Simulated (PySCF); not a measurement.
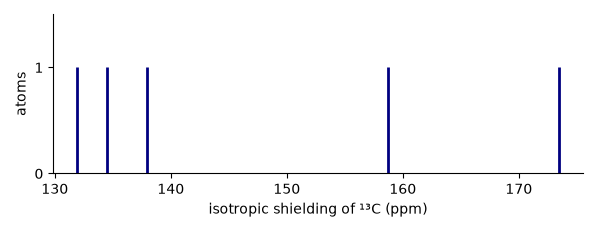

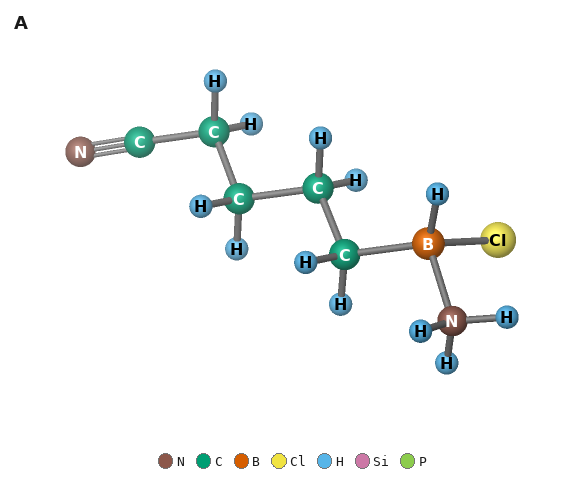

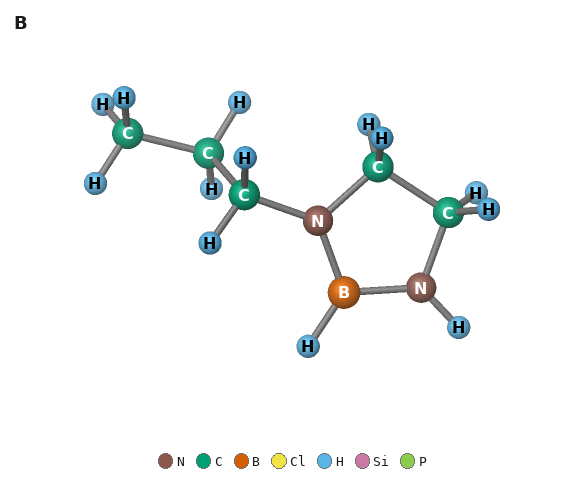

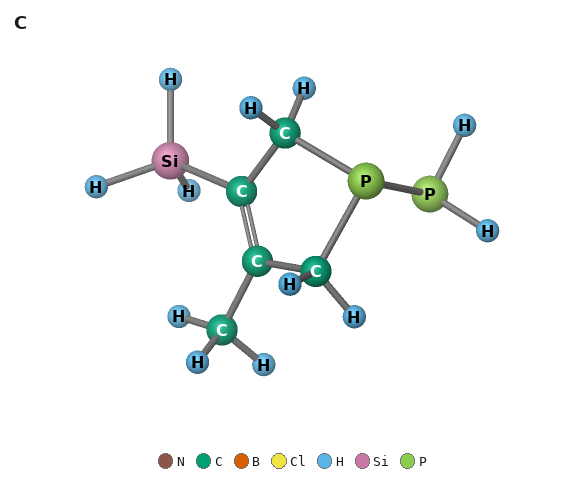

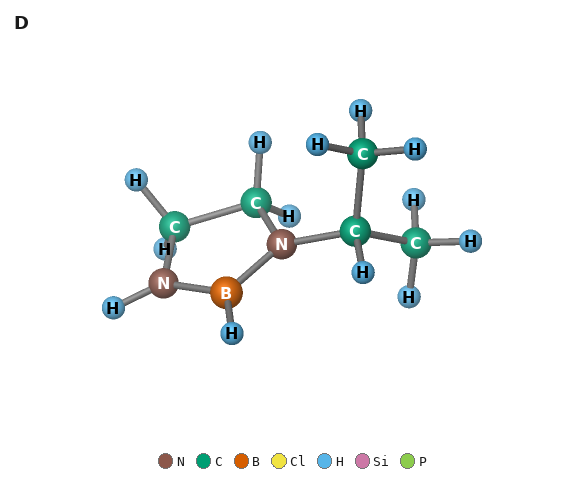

The sticks are computed shieldings of one of the molecules, for one fixed geometry (GFN2-xTB) with near-equal lines merged to their mean. Low shielding means a high chemical shift. Method: GIAO PBE0/pcSseg-1 NMR shielding, non-relativistic, gas phase (PySCF 2.14.0).

Which molecule gives this pattern?

B, `CCCN1BNCC1`. Its 5 C atoms give lines at 131.9, 134.5, 138.0, 158.7, 173.4 ppm.

The geometry is semi-empirical. Around B, P, Si such bond lengths and angles can be off by a tenth of an ångström or more and by several degrees, and values that hang on the shape move with them.

Run times: 4 timed runs behind this (PBE0/pcSseg-1 NMR shielding; inputs of 20 to 21 atoms) took 45 to 71 s of wall time each, on one thread of Arm Neoverse N1 or Arm Neoverse V2. The hosts were shared with other jobs, which can slow a run.
